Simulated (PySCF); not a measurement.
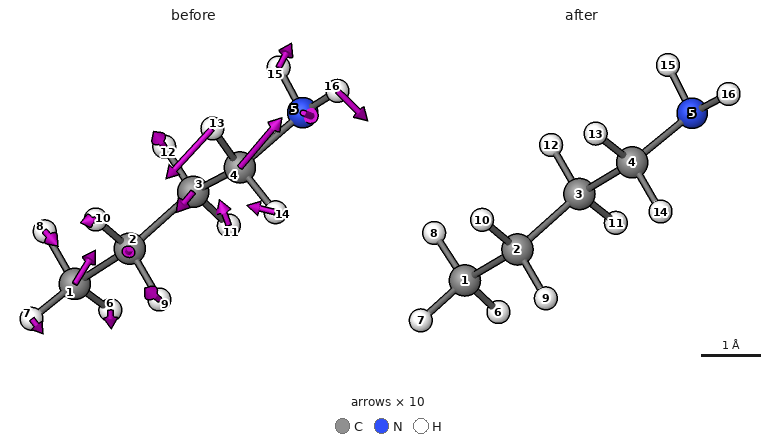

The structure of C$_{4}$H$_{11}$N before (left) and after (right) a relaxation, at one scale. The purple arrows give the displacements, magnified 10 times.

A ball-and-stick model, seen from a free direction.

The start comes from MMFF94s. Its atoms were then displaced at random by about 0.03 Å.

Method: PBE0-D3(BJ)/def2-SVP geometry optimisation, gas phase in PySCF. 

Summarise the run.

C4 moves most after the best rigid fit: 0.12 Å. Largest moves by element: C 0.12 Å, H 0.12 Å, N 0.06 Å. Some distances before and after: C3–C4 1.374 → 1.519 Å, C1–H8 1.185 → 1.102 Å, C1–H7 1.029 → 1.101 Å, C4–N5 1.509 → 1.450 Å. Among the angles between lasting bonds that change: N5–C4–H13 98.6° → 114.4°, C3–C4–H14 118.5° → 108.7°, C3–C4–H13 117.8° → 108.6°. Over 9 geometry steps the energy falls by 1.206 eV.

Run time: the PBE0-D3(BJ)/def2-SVP geometry optimisation behind this (16 atoms in its input) took 52 s on one thread of Arm Neoverse V1, with a peak memory of 0.51 GiB. The host was shared with other jobs, which can slow a run.
